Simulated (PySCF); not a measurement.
**C2H9BO2Si (SMILES B[SiH](OC)OC): density, localisation and related maps**

```yaml
atoms:
  - { symbol: B, position_ang: [-1.1743, 2.0296, -0.3276] }
  - { symbol: Si, position_ang: [-0.0613, 0.5728, 0.3439] }
  - { symbol: O, position_ang: [1.4461, 0.7930, -0.2243] }
  - { symbol: C, position_ang: [2.5436, -0.0673, -0.1173] }
  - { symbol: O, position_ang: [-0.4711, -0.9292, -0.1920] }
  - { symbol: C, position_ang: [-1.6836, -1.5982, -0.0358] }
  - { symbol: H, position_ang: [-2.3365, 1.9006, -0.3800] }
  - { symbol: H, position_ang: [-0.7490, 3.0682, -0.6464] }
  - { symbol: H, position_ang: [-0.0155, 0.4565, 1.8285] }
  - { symbol: H, position_ang: [2.9385, -0.0519, 0.9015] }
  - { symbol: H, position_ang: [3.3131, 0.2801, -0.8081] }
  - { symbol: H, position_ang: [2.2619, -1.0905, -0.3694] }
  - { symbol: H, position_ang: [-1.6474, -2.5100, -0.6343] }
  - { symbol: H, position_ang: [-2.5213, -0.9818, -0.3724] }
  - { symbol: H, position_ang: [-1.8475, -1.8637, 1.0118] }
```

Geometry: GFN2-xTB.

Method: wB97X-D/def2-SVPD, SCF density, gas phase in PySCF 2.14.0.

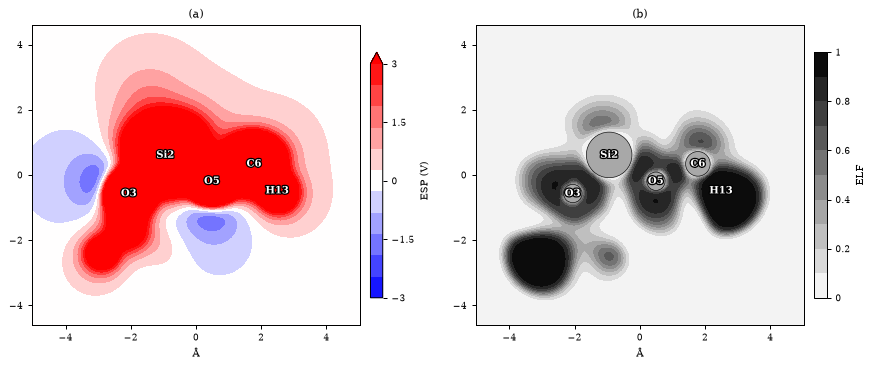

Figure 1. (a) electrostatic potential; (b) ELF on the plane of atoms O3, Si2 and O5. Grey discs cover the atomic cores in the ELF map.

**Interpret the plot.**

The plane passes through Si, O, C and H nuclei. C–O (1.39 Å): the ELF peaks at about 0.90 between the atoms: a polar covalent bond. Si–O (1.63 Å): the ELF peaks at about 0.85 between the atoms; a polar covalent bond. C–H (1.09 Å): the ELF climbs to about 1 towards the hydrogen, as it does in any bond to H (an ordinary covalent bond to hydrogen). The ELF also peaks beside O5 and O3, away from the bonds: lone-pair regions. In this plane, outside the dense part of the molecule, the potential is most negative (−1.7 V) near O3.

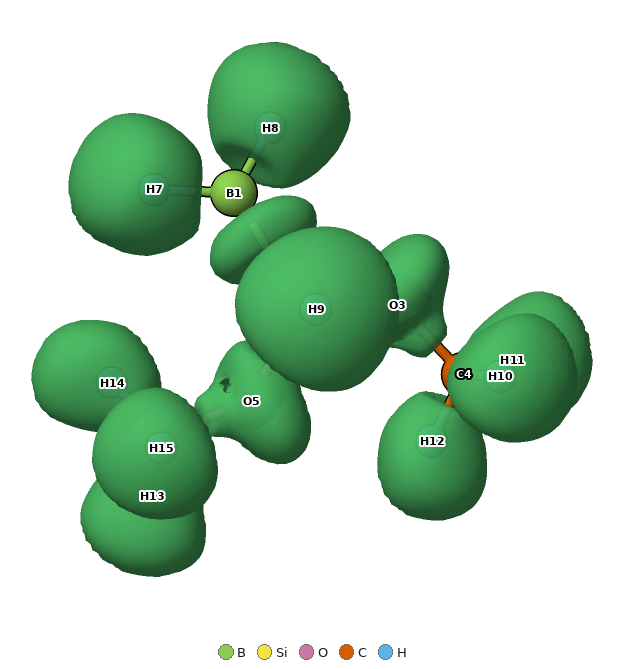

Figure 2. Isosurface of the electron localisation function at 0.75 (green), seen across its widest extent. Core shells and regions of very low density are left out.

**What do the ELF domains correspond to?**

The ELF exceeds this value in one region between bonded B–Si atoms (shared pairs), nine regions around hydrogen nuclei and two regions on O in which the atom's valence shell and bonds are merged.

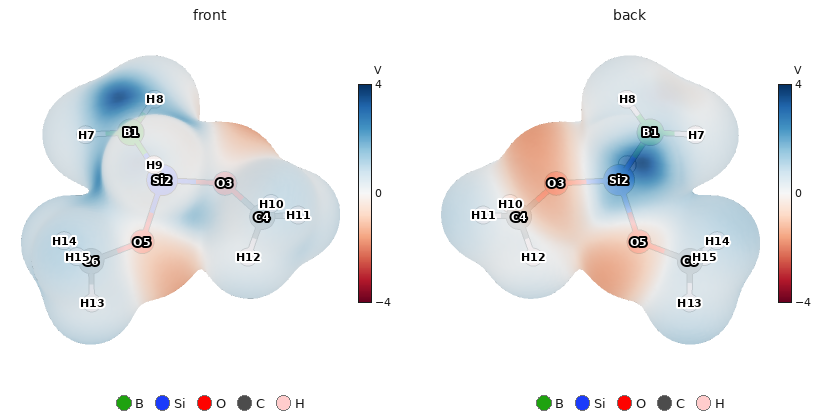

Figure 3. The electrostatic potential painted on the density surface at 0.004 e/bohr³, seen from the front and from behind; the colour scale runs from red (negative) to blue (positive).

**Where is the surface potential most negative and most positive?**

The most negative region (about −1.6 V) lies over O3, the most positive (about +3.3 V) over B1. O3 is a likely acceptor of a hydrogen bond.

**How polar is the molecule by this calculation?**

Its dipole moment is 1.10 D.

Timing: the TDDFT wB97X-D/def2-SVPD run behind this (15 atoms in its input) took 45 s (wall time) on one thread of Arm Neoverse V1, with a peak memory of 0.85 GiB. The host was shared with other jobs.
